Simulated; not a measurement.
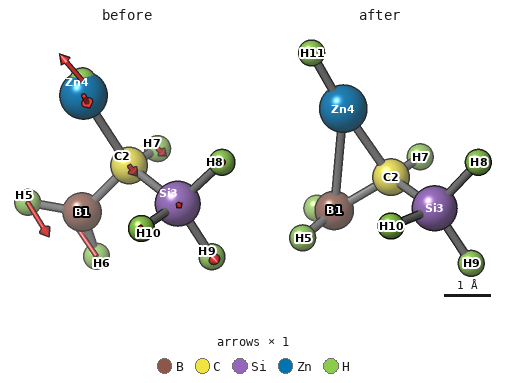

The structure of CH7BSiZn (coarse preliminary run) before (left) and after (right) a relaxation, at one scale. The red arrows give the displacements, at their true length.

Style: ball-and-stick. Shown at a tilt.

The start comes from a force field.

The calculation used RKS PBE-D4/def2-SVP. Settings: force threshold 0.03 eV/Å; at most 200 steps.

Question: Describe what moved and what it gained.

Answer: The largest move after the best rigid fit is that of H6, 1.41 Å. By element the largest moves are H 1.41 Å, Zn 0.52 Å, C 0.36 Å, Si 0.16 Å, B 0.10 Å. Among the contacts that change: Zn4–H11 0.330 → 1.542 Å, B1–Zn4 3.001 → 2.566 Å, C2–Zn4 2.111 → 1.994 Å, Si3–H8 1.456 → 1.510 Å. Bond angles that change, for instance: C2–Zn4–H11 148.2° → 175.1°, B1–C2–Zn4 109.4° → 92.8°, B1–C2–Si3 108.2° → 118.6°. Among other motions, torsion angles change about B1–C2 by about 80°. The energy falls by 20536.2 kJ/mol in 15 geometry steps. The largest force component goes from 1300 to 0.016 eV/Å.

Run time: the run behind this (11 atoms in its input) needed 21 s (wall time) on 4 threads of Arm Neoverse V2. The command was `dft run in.yaml --threads 4 --pin off --events-out ev --progress --plain --max-ram 10444MiB`. The host was shared, and the program was a development build.
